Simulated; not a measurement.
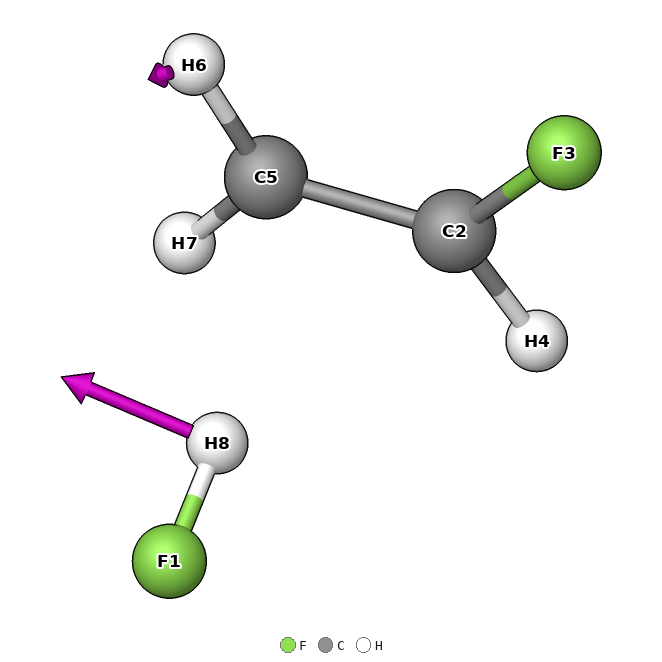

The arrows show one normal mode. Harmonic vibrations computed with RKS PBE0-D4/def2-TZVP at a stationary point of the same level.

### Estimate its harmonic wavenumber.

474 cm⁻¹; it is mode 5 of 18 counted from the lowest.

Cost: the PBE0-D4/def2-TZVP vibrational analysis behind this (8 atoms in its input) took 2.1 min of wall time on 2 threads of Arm Neoverse N1. The host was shared, and the program was a development build.
